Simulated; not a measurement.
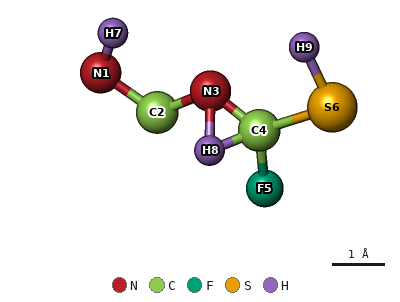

This is the input geometry for a relaxation of C$_{2}$H$_{3}$FN$_{2}$S. The picture is a ball-and-stick view, seen at a tilt.

The run was meant to prepare an end point of a later path (hydrogen shift) calculation, from a guessed geometry; whether the relaxed structure still is that end point isn't judged here.

These are results of RKS BHLYP-D4/cc-pVDZ, not measurements.

The input:
```yaml
crystal:
  periodic: [false, false, false]
  atoms:
    - { symbol: "N", position_ang: [1.4929, -1.8272, 0.1108] }
    - { symbol: C, position_ang: [0.621, -0.9823, -0.4784] }
    - { symbol: "N", position_ang: [0.0562, -0.0069, 0.2901] }
    - { symbol: C, position_ang: [-0.6576, 0.8011, -0.2892] }
    - { symbol: F, position_ang: [-1.023, 0.6501, -1.6009] }
    - { symbol: S, position_ang: [-1.481, 2.0892, 0.6122] }
    - { symbol: H, position_ang: [1.5286, -1.4748, 1.0816] }
    - { symbol: H, position_ang: [0.36919, 0.72331, -0.64663] }
    - { symbol: H, position_ang: [-0.8758, 1.7845, 1.8125] }
basis:
  gaussian: { orbitals: cc-pVDZ }
hamiltonian:
  xc: { name: BHLYP }
  dispersion: d4
relax:
  f_tol: 0.02
  max_steps: 50
```

Command:
```bash
dft run input.yaml --threads 2 --pin off --max-ram 3072MiB --backend cpu --events-out ev --progress --plain --runs-dir out
```

**Predict the outcome.**

The atom that moves furthest after the best rigid fit is C2 (2.40 Å). Largest moves by element: C 2.40 Å, H 2.05 Å, S 0.56 Å, N 0.56 Å, F 0.45 Å. Near-neighbour distances that change, for instance: C2–N3 1.364 → 4.036 Å, C2–C4 2.203 → 4.838 Å, C4–H8 1.090 → 1.894 Å, N3–H8 1.228 → 1.011 Å. Bonds break: C2–N3 (1.36 → 4.04 Å), C4–H8 (1.09 → 1.89 Å). Among the angles between lasting bonds that change: C2–N1–H7 102.6° → 179.9°, C4–N3–H8 52.8° → 113.6°, N3–C4–S6 120.6° → 132.7°. Among other motions, groups turn about N3–C4 by about 120°. After 26 accepted moves (27 points after the start) the energy has fallen by 7.683 eV. The largest force component goes from 8.6 to 0.013 eV/Å. The line search rejected the trial step at point 23 of the run, counted from 0. The run took 77 s on 2 threads of Arm Neoverse V2 (shared host), peak memory 0.23 GiB.

Final geometry:

```xyz
9

N     1.4690   -1.9522   -0.4318
C     2.0315   -2.9008   -0.8020
N     0.1242    0.3979    0.5283
C    -0.7996    0.9575   -0.0943
F    -1.1949    0.4437   -1.2421
S    -1.7711    2.3909    0.2389
H     0.9789   -1.1217   -0.1066
H     0.3635    0.8562    1.3968
H    -1.1710    2.6855    1.4049
```

The end point in the same view:

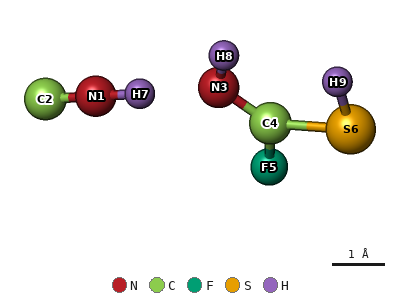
